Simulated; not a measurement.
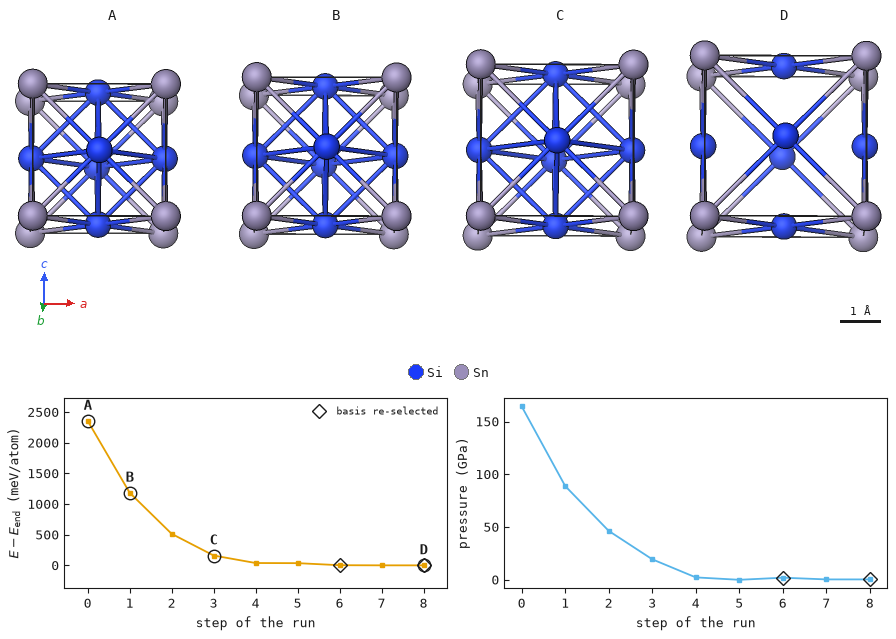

Frames of a relaxation of a crystal of Si₃Sn (a generated structure, set up in Pm-3m) (coarse preliminary run), marked on the history of the run. Style: ball-and-stick. Shown: the cell of the calculation, from a free direction.

Level of theory: DFT LDA, scalar-relativistic, plane waves, PAW.

Input
```yaml
crystal:
  lattice:
    - [3.3915564296, 0.0, 0.0]
    - [0.0, 3.3915564296, 0.0]
    - [0.0, 0.0, 3.3915564296]
  atoms:
    - { symbol: Si, position: [0.0, 0.5, 0.5] }
    - { symbol: Si, position: [0.5, 0.0, 0.5] }
    - { symbol: Si, position: [0.5, 0.5, 0.0] }
    - { symbol: Sn, position: [0.0, 0.0, 0.0] }
basis:
  ecutwfc: 420
kpoints:
  mp_grid: { grid: [6, 6, 6] }
hamiltonian:
  xc: lda
scf:
  occupations: { method: gaussian, width: 0.1 }
output:
  forces: true
  stress: true
  eigenvalues: true
relax:
  adjacent_minimum: "off"
  f_tol: 0.05
  max_steps: 80
  cell: { stress_tol: 0.5 }
```

Run as
```bash
dft run input.yaml --threads 2 --pin off --max-ram 7168MiB --backend cpu --events-out ev --progress --plain --runs-dir out
```

Describe the path.

Answer. Over 6 accepted moves (8 points after the start) the energy falls by 2357 meV per atom. All forces vanish by symmetry, so only the cell relaxes. The pressure goes from 164.35 to 0.31 GPa. At 2 points the geometry stayed and the basis and grid were re-selected for the new cell (energy shift of 33.4 meV per atom at most each time). The atoms keep their places relative to the cell (all moves are under 0.005 Å). Cell: a = b = c 3.392 → 4.119 Å (+21.5 %). Volume +79.1 %. Some distances before and after: Si1–Sn4 2.398 → 2.913 Å, Si1–Si2 2.398 → 2.913 Å. The space group stays Pm-3m (No. 221). Energy changes below include the shifts from bases selected anew. From step 0 to 1: volume +15.7 %, energy −1173 meV per atom. From step 1 to 3: volume +30.5 %, energy −1024 meV per atom. From step 3 to 8: volume +18.6 %, energy −160 meV per atom.
